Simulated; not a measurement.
C4H9B: geometry relaxation (part 2 of 2)

Continued. System: C4H9B, SMILES C=CB(C)C. Method: RKS PBE-D4/def2-SVP. The geometry: force-field start.

Geometry of the input (Å):
```
C  -2.1621  -0.2486  0.2593
C  -1.2144  0.3105  -0.4733
B  0.2755  0.0818  -0.1356
C  0.8189  -0.7915  1.1315
C  1.4179  0.7395  -1.0697
H  -2.0278  -0.8034  1.1212
H  -3.2117  -0.0074  -0.0374
H  -1.4097  0.9395  -1.3457
H  0.3403  -0.3355  2.1057
H  1.8526  -0.8476  1.2394
H  0.3401  -1.8324  1.0406
H  2.4544  0.5085  -0.6726
H  1.2519  0.3969  -2.1052
H  1.2613  1.8605  -1.0292
```

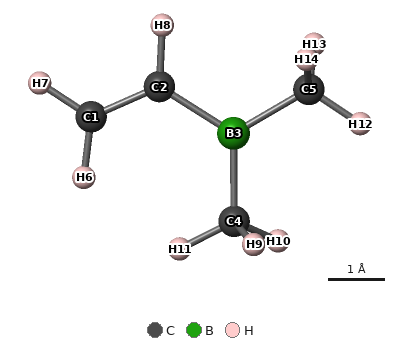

*The geometry at step 16 of the log (ball-and-stick view, seen at a tilt; atoms are numbered from 1 in the order of the input).*

## Trajectory as extended XYZ, continued
```
14
Properties=species:S:1:pos:R:3:forces:R:3 step=8 energy=-4960.16216
C    -2.2022   -0.2402    0.2162    0.0508   0.0087  -0.0105
C    -1.1635    0.2809   -0.4786   -0.0859   0.0040  -0.0178
B     0.3508    0.0599   -0.1202    0.0095   0.0068   0.0030
C     0.7605   -0.7802    1.1551   -0.0301  -0.0451   0.0561
C     1.4252    0.7479   -1.0488   -0.0028   0.0402  -0.0304
H    -2.0343   -0.8756    1.1038   -0.0123  -0.0049   0.0041
H    -3.2585   -0.0664   -0.0564    0.0144   0.0039  -0.0071
H    -1.4186    0.9046   -1.3593    0.0073  -0.0131   0.0211
H     0.4530   -0.2291    2.0757    0.0280  -0.0237  -0.0587
H     1.8476   -0.9810    1.2353   -0.0279  -0.0002   0.0045
H     0.2186   -1.7514    1.2067    0.0350   0.0518   0.0100
H     2.4807    0.4822   -0.8429   -0.0099   0.0076  -0.0068
H     1.2062    0.5649   -2.1253    0.0104   0.0069   0.0356
H     1.3216    1.8543   -0.9324    0.0135  -0.0431  -0.0033
14
Properties=species:S:1:pos:R:3:forces:R:3 step=9 energy=-4960.16354
C    -2.2040   -0.2488    0.2096    0.0234  -0.0190   0.0155
C    -1.1662    0.2795   -0.4795   -0.0215  -0.0090  -0.0126
B     0.3492    0.0591   -0.1209   -0.0003   0.0011  -0.0005
C     0.7606   -0.7787    1.1564   -0.0137  -0.0432   0.0256
C     1.4246    0.7497   -1.0475   -0.0008   0.0204  -0.0087
H    -2.0387   -0.8912    1.0933   -0.0070   0.0090  -0.0066
H    -3.2593   -0.0759   -0.0661   -0.0013   0.0044  -0.0048
H    -1.4226    0.9051   -1.3575    0.0089   0.0063   0.0062
H     0.4915   -0.1997    2.0712    0.0183  -0.0111  -0.0357
H     1.8436   -1.0070    1.2187   -0.0299   0.0061  -0.0012
H     0.1947   -1.7331    1.2414    0.0227   0.0504   0.0054
H     2.4785    0.4727   -0.8500    0.0015  -0.0009  -0.0003
H     1.2010    0.5845   -2.1250   -0.0008   0.0004   0.0152
H     1.3344    1.8545   -0.9151    0.0005  -0.0151   0.0027
14
Properties=species:S:1:pos:R:3:forces:R:3 step=10 energy=-4960.15824 accepted=F
C    -2.2096   -0.2865    0.1819   -0.0360  -0.0608   0.0612
C    -1.1736    0.2642   -0.4896    0.1030   0.0130   0.0442
B     0.3438    0.0485   -0.1283   -0.0468   0.0093   0.0304
C     0.7603   -0.7730    1.1594   -0.0872  -0.1409   0.3778
C     1.4223    0.7557   -1.0412    0.0151   0.0187  -0.0047
H    -2.0516   -0.9495    1.0532    0.0110   0.0231  -0.0588
H    -3.2621   -0.1104   -0.0993   -0.0345   0.0082   0.0054
H    -1.4323    0.9180   -1.3447    0.0096  -0.0027  -0.0472
H     0.6444   -0.0802    2.0490    0.0839  -0.3262  -0.4015
H     1.8257   -1.1125    1.1505   -0.3113   0.0804   0.0345
H     0.0949   -1.6562    1.3789    0.3202   0.4198  -0.0790
H     2.4715    0.4427   -0.8710   -0.0082  -0.0020  -0.0023
H     1.1834    0.6554   -2.1235   -0.0010  -0.0018   0.0363
H     1.3700    1.8545   -0.8461   -0.0176  -0.0381   0.0038
14
Properties=species:S:1:pos:R:3:forces:R:3 step=11 energy=-4960.16456
C    -2.1959   -0.2657    0.2054   -0.0485   0.0287   0.0135
C    -1.1667    0.2675   -0.4911    0.0466   0.0506   0.0315
B     0.3487    0.0568   -0.1282   -0.0163  -0.0528  -0.0126
C     0.7508   -0.7796    1.1529    0.0287   0.0110  -0.0097
C     1.4270    0.7552   -1.0456    0.0057  -0.0026   0.0293
H    -2.0231   -0.9050    1.0897   -0.0072  -0.0141  -0.0276
H    -3.2529   -0.0863   -0.0593   -0.0109  -0.0168   0.0018
H    -1.4275    0.9081   -1.3565   -0.0073  -0.0280  -0.0229
H     0.5278   -0.1625    2.0543    0.0168   0.0024  -0.0024
H     1.8255   -1.0453    1.2006   -0.0110  -0.0057  -0.0008
H     0.1495   -1.7051    1.2775    0.0059   0.0104   0.0069
H     2.4795    0.4716   -0.8497   -0.0002   0.0022  -0.0019
H     1.2034    0.6037   -2.1243   -0.0027   0.0027  -0.0020
H     1.3412    1.8574   -0.8965    0.0002   0.0122  -0.0030
14
Properties=species:S:1:pos:R:3:forces:R:3 step=12 energy=-4960.16515
C    -2.1983   -0.2673    0.2047   -0.0907  -0.1123  -0.0775
C    -1.1709    0.2714   -0.4891    0.1112  -0.0567  -0.0397
B     0.3454    0.0512   -0.1322   -0.0288   0.0168   0.0472
C     0.7503   -0.7799    1.1514   -0.0075  -0.0134   0.0998
C     1.4260    0.7611   -1.0386    0.0102  -0.0353   0.0269
H    -2.0266   -0.9386    1.0657   -0.0022   0.0851   0.0230
H    -3.2546   -0.1006   -0.0713   -0.0141   0.0077   0.0288
H    -1.4312    0.8912   -1.3695   -0.0121   0.0571   0.0411
H     0.6079   -0.1092    2.0382    0.0431  -0.1008  -0.1234
H     1.8128   -1.1034    1.1636   -0.0914   0.0115   0.0031
H     0.0996   -1.6645    1.3416    0.0938   0.1175  -0.0065
H     2.4769    0.4659   -0.8510    0.0002  -0.0015  -0.0039
H     1.1990    0.6333   -2.1191   -0.0006   0.0064  -0.0186
H     1.3508    1.8602   -0.8653   -0.0111   0.0178  -0.0003
14
Properties=species:S:1:pos:R:3:forces:R:3 step=13 energy=-4960.16873
C    -2.2061   -0.2852    0.1847   -0.0541   0.0493   0.0497
C    -1.1728    0.2641   -0.4933    0.0751  -0.0639  -0.0203
B     0.3427    0.0477   -0.1296   -0.0137   0.0172   0.0359
C     0.7572   -0.7798    1.1530   -0.0599  -0.0399   0.1505
C     1.4229    0.7621   -1.0332    0.0077  -0.0049   0.0063
H    -2.0410   -0.9353    1.0633    0.0021   0.0040  -0.0378
H    -3.2615   -0.1038   -0.0861   -0.0011  -0.0299  -0.0092
H    -1.4291    0.8990   -1.3643   -0.0038   0.0146   0.0126
H     0.6599   -0.0903    2.0343    0.0465  -0.1364  -0.1713
H     1.8116   -1.1324    1.1408   -0.1205   0.0300   0.0068
H     0.0868   -1.6438    1.3760    0.1301   0.1560  -0.0170
H     2.4743    0.4673   -0.8470   -0.0056   0.0018  -0.0039
H     1.1961    0.6403   -2.1151    0.0040   0.0044  -0.0007
H     1.3462    1.8610   -0.8546   -0.0069  -0.0023  -0.0019
14
Properties=species:S:1:pos:R:3:forces:R:3 step=14 energy=-4960.17592
C    -2.2213   -0.3090    0.1666    0.0828  -0.0872   0.0977
C    -1.1811    0.2602   -0.4848   -0.0130   0.1098  -0.1374
B     0.3307    0.0470   -0.1163    0.0815   0.1434  -0.2129
C     0.7459   -0.7792    1.1535    0.0714  -0.0715   0.0406
C     1.4249    0.7724   -1.0134   -0.0693   0.0188   0.0648
H    -2.0477   -0.9964    1.0185   -0.0751   0.0780  -0.0872
H    -3.2758   -0.1290   -0.1077    0.0092  -0.0159   0.0006
H    -1.4291    0.9288   -1.3357   -0.0116  -0.0385   0.0517
H     0.8488   -0.0453    1.9867    0.0246   0.0212   0.0322
H     1.7432   -1.2509    1.0450   -0.0046  -0.0533   0.0400
H     0.0095   -1.5345    1.4944    0.0278  -0.0039   0.0219
H     2.4829    0.5179   -0.7964   -0.0682   0.0031   0.0487
H     1.2480    0.6123   -2.1006   -0.0636  -0.0289   0.0314
H     1.3081    1.8764   -0.8808    0.0079  -0.0748   0.0080
14
Properties=species:S:1:pos:R:3:forces:R:3 step=15 energy=-4960.18642
C    -2.2207   -0.3145    0.1502   -0.0078  -0.0022  -0.0117
C    -1.1863    0.2620   -0.5046    0.0867  -0.0045   0.0279
B     0.3240    0.0641   -0.1084   -0.0118   0.0469  -0.0246
C     0.7472   -0.7801    1.1585    0.0367  -0.0160   0.0124
C     1.4159    0.7960   -0.9913   -0.0436  -0.0085   0.0231
H    -2.0483   -0.9777    1.0175   -0.0308   0.0199  -0.0323
H    -3.2755   -0.1608   -0.1402    0.0097  -0.0064   0.0104
H    -1.4353    0.9119   -1.3682   -0.0024  -0.0312   0.0334
H     1.0191   -0.0669    1.9733   -0.0010   0.0312  -0.0559
H     1.6739   -1.3653    0.9774   -0.0187  -0.0030  -0.0188
H    -0.0240   -1.4555    1.5793   -0.0102   0.0022  -0.0064
H     2.4706    0.5667   -0.7435    0.0058   0.0009   0.0145
H     1.2532    0.5929   -2.0736   -0.0089  -0.0180   0.0147
H     1.2733    1.8982   -0.8974   -0.0037  -0.0112   0.0133
14
Properties=species:S:1:pos:R:3:forces:R:3 step=16 energy=-4960.16782 accepted=F
C    -2.2268   -0.3291    0.1291   -0.0372   0.0744  -0.0461
C    -1.1907    0.2613   -0.5111    0.0874  -0.0820   0.0792
B     0.3163    0.0767   -0.0972   -0.0298  -0.0211   0.0727
C     0.7500   -0.7794    1.1609    0.3781  -0.0370   0.5063
C     1.4087    0.8156   -0.9656    0.0046   0.0212  -0.0565
H    -2.0627   -0.9851    1.0010   -0.0002  -0.0216   0.0152
H    -3.2796   -0.1852   -0.1742    0.0158  -0.0163  -0.0033
H    -1.4363    0.9031   -1.3800   -0.0054   0.0048   0.0076
H     1.2095   -0.0664    1.9294   -0.3305  -0.5226  -0.5668
H     1.5950   -1.4870    0.8944   -0.5056   0.3886   0.1668
H    -0.0630   -1.3554    1.6811    0.4015   0.2259  -0.2089
H     2.4625    0.6198   -0.6828   -0.0235   0.0096  -0.0208
H     1.2717    0.5658   -2.0439    0.0358   0.0180   0.0584
H     1.2325    1.9161   -0.9122    0.0090  -0.0420  -0.0038
14
Properties=species:S:1:pos:R:3:forces:R:3 step=17 energy=-4960.18983
C    -2.2264   -0.3203    0.1402   -0.0560  -0.0560   0.0673
C    -1.1813    0.2567   -0.4957   -0.0330   0.0338  -0.0367
B     0.3271    0.0706   -0.1002   -0.0413  -0.0743   0.0354
C     0.7561   -0.7803    1.1588   -0.0180  -0.0166  -0.0355
C     1.4141    0.8062   -0.9787    0.0160   0.0141   0.0289
H    -2.0827   -0.9894    1.0073    0.0419   0.0067   0.0005
H    -3.2773   -0.1630   -0.1625    0.0247   0.0137  -0.0292
H    -1.4371    0.9040   -1.3572    0.0389   0.0303  -0.0255
H     1.1079   -0.0578    1.9336    0.0193  -0.0508  -0.0047
H     1.6344   -1.4252    0.9373   -0.0027   0.0490   0.0127
H    -0.0333   -1.4071    1.6207    0.0173   0.0450   0.0177
H     2.4692    0.6024   -0.7098   -0.0035  -0.0098  -0.0045
H     1.2664    0.5677   -2.0555    0.0080   0.0108  -0.0052
H     1.2501    1.9063   -0.9092   -0.0115   0.0042  -0.0214
14
Properties=species:S:1:pos:R:3:forces:R:3 step=18 energy=-4960.19313
C    -2.2296   -0.3259    0.1338   -0.0079  -0.0096   0.0102
C    -1.1883    0.2619   -0.4989    0.0146   0.0112  -0.0099
B     0.3169    0.0762   -0.0931   -0.0290  -0.0005   0.0053
C     0.7529   -0.7774    1.1593    0.0108   0.0045  -0.0112
C     1.4087    0.8117   -0.9660   -0.0021   0.0023  -0.0084
H    -2.0716   -0.9907    1.0017   -0.0091   0.0026  -0.0090
H    -3.2793   -0.1790   -0.1764   -0.0010  -0.0032   0.0042
H    -1.4332    0.9116   -1.3625   -0.0031  -0.0017  -0.0006
H     1.1782   -0.0746    1.9133    0.0092  -0.0068   0.0012
H     1.5953   -1.4544    0.8996    0.0002  -0.0057   0.0053
H    -0.0371   -1.3682    1.6620   -0.0107  -0.0022   0.0149
H     2.4598    0.6176   -0.6771    0.0223   0.0110  -0.0058
H     1.2813    0.5508   -2.0407    0.0068  -0.0018   0.0025
H     1.2333    1.9113   -0.9260   -0.0010   0.0000   0.0012
14
Properties=species:S:1:pos:R:3:forces:R:3 step=19 energy=-4960.19217 accepted=F
C    -2.2328   -0.3329    0.1252    0.0026   0.0004  -0.0338
C    -1.1919    0.2655   -0.4989    0.0118  -0.0070   0.0002
B     0.3114    0.0852   -0.0843    0.0027  -0.0007   0.0076
C     0.7522   -0.7757    1.1619    0.1500   0.0033   0.1737
C     1.4056    0.8230   -0.9531    0.0295   0.0196  -0.0328
H    -2.0740   -1.0034    0.9879   -0.0120   0.0074   0.0125
H    -3.2813   -0.1936   -0.1929    0.0009  -0.0063   0.0106
H    -1.4337    0.9153   -1.3636   -0.0079  -0.0027   0.0180
H     1.2810   -0.0950    1.8823   -0.1275  -0.1728  -0.1601
H     1.5343   -1.5167    0.8587   -0.1598   0.1192   0.0633
H    -0.0501   -1.3063    1.7204    0.1252   0.0532  -0.0751
H     2.4571    0.6595   -0.6404   -0.0378   0.0142  -0.0208
H     1.3043    0.5260   -2.0228    0.0116   0.0087   0.0348
H     1.2051    1.9200   -0.9513    0.0107  -0.0365   0.0019
14
Properties=species:S:1:pos:R:3:forces:R:3 step=20 energy=-4960.19403
C    -2.2311   -0.3328    0.1267    0.0026   0.0536   0.0225
C    -1.1896    0.2630   -0.4991    0.0097  -0.0056   0.0055
B     0.3148    0.0808   -0.0883    0.0020  -0.0106  -0.0020
C     0.7531   -0.7775    1.1608    0.0097   0.0083   0.0282
C     1.4078    0.8176   -0.9606    0.0068   0.0109   0.0006
H    -2.0746   -0.9927    0.9979   -0.0022  -0.0258  -0.0094
H    -3.2805   -0.1853   -0.1839   -0.0015  -0.0150  -0.0085
H    -1.4333    0.9160   -1.3604   -0.0047  -0.0087  -0.0076
H     1.2276   -0.0892    1.8995   -0.0070  -0.0193  -0.0210
H     1.5642   -1.4862    0.8815   -0.0225   0.0090   0.0014
H    -0.0430   -1.3388    1.6894    0.0139   0.0061  -0.0097
H     2.4603    0.6453   -0.6599   -0.0096   0.0022  -0.0031
H     1.2958    0.5355   -2.0320    0.0021  -0.0013   0.0057
H     1.2156    1.9150   -0.9426    0.0006  -0.0040  -0.0026
14
Properties=species:S:1:pos:R:3:forces:R:3 step=21 energy=-4960.18980 accepted=F
C    -2.2345   -0.3179    0.1364    0.0227  -0.2002  -0.1819
C    -1.1913    0.2728   -0.4924   -0.0044  -0.0066   0.0299
B     0.3127    0.0885   -0.0807    0.0337   0.0159   0.0104
C     0.7529   -0.7761    1.1639    0.0749  -0.0075   0.1148
C     1.4065    0.8255   -0.9538    0.0177   0.0236  -0.0109
H    -2.0763   -1.0128    0.9803   -0.0088   0.0919   0.0673
H    -3.2806   -0.2033   -0.2010    0.0119   0.0657   0.0558
H    -1.4323    0.9136   -1.3636   -0.0095   0.0324   0.0272
H     1.2954   -0.1093    1.8809   -0.0767  -0.0937  -0.0991
H     1.5181   -1.5292    0.8565   -0.0978   0.0793   0.0281
H    -0.0513   -1.2963    1.7266    0.0815   0.0356  -0.0562
H     2.4602    0.6796   -0.6389   -0.0537  -0.0074  -0.0069
H     1.3132    0.5153   -2.0203    0.0008   0.0078   0.0267
H     1.1946    1.9203   -0.9651    0.0078  -0.0369  -0.0053
14
Properties=species:S:1:pos:R:3:forces:R:3 step=22 energy=-4960.19471
C    -2.2310   -0.3312    0.1277    0.0047  -0.0012   0.0040
C    -1.1893    0.2644   -0.4978    0.0018  -0.0053   0.0009
B     0.3148    0.0855   -0.0843   -0.0055   0.0085  -0.0029
C     0.7528   -0.7756    1.1625   -0.0050  -0.0067   0.0029
C     1.4074    0.8233   -0.9563    0.0006  -0.0011  -0.0001
H    -2.0754   -0.9958    0.9960   -0.0008   0.0026  -0.0035
H    -3.2796   -0.1916   -0.1891   -0.0029  -0.0001  -0.0016
H    -1.4338    0.9127   -1.3626    0.0016  -0.0001   0.0013
H     1.2576   -0.1018    1.8924    0.0027   0.0004  -0.0001
H     1.5402   -1.5038    0.8671   -0.0022  -0.0020  -0.0022
H    -0.0468   -1.3209    1.7014    0.0041   0.0031   0.0018
H     2.4591    0.6619   -0.6480   -0.0001   0.0023   0.0011
H     1.3042    0.5246   -2.0241    0.0018  -0.0001  -0.0008
H     1.2069    1.9191   -0.9555   -0.0008  -0.0002  -0.0008
14
Properties=species:S:1:pos:R:3:forces:R:3 step=23 energy=-4960.19497
C    -2.2313   -0.3329    0.1259    0.0048  -0.0050  -0.0019
C    -1.1897    0.2648   -0.4978   -0.0022  -0.0014   0.0061
B     0.3137    0.0904   -0.0803   -0.0009   0.0054  -0.0102
C     0.7524   -0.7746    1.1634    0.0248  -0.0084   0.0215
C     1.4068    0.8286   -0.9518   -0.0009   0.0045  -0.0061
H    -2.0762   -0.9962    0.9953   -0.0003   0.0043  -0.0021
H    -3.2795   -0.1978   -0.1947   -0.0009   0.0020   0.0005
H    -1.4339    0.9117   -1.3637    0.0020  -0.0020   0.0006
H     1.2906   -0.1144    1.8830   -0.0165  -0.0209  -0.0205
H     1.5156   -1.5234    0.8513   -0.0242   0.0184   0.0084
H    -0.0500   -1.3015    1.7172    0.0156   0.0072  -0.0052
H     2.4577    0.6800   -0.6338   -0.0061   0.0027  -0.0004
H     1.3145    0.5134   -2.0164    0.0019   0.0031   0.0099
H     1.1965    1.9226   -0.9686    0.0029  -0.0100  -0.0005
```

## Summary

```tsv
quantity	value
outcome	converged
total energy	−4960.1950 eV
mean-field energy	−4959.9449 eV
dispersion energy	−0.2501 eV
SCF solution under orbital rotations	stable
largest force (length of the vector) at the end	0.034 eV/Å
dipole moment	0.30 D
hardware	4 threads of Arm Neoverse V2, 23 GiB of memory available, shared host
wall time	26 s (CPU time 96 s)
peak memory	0.15 GiB
```
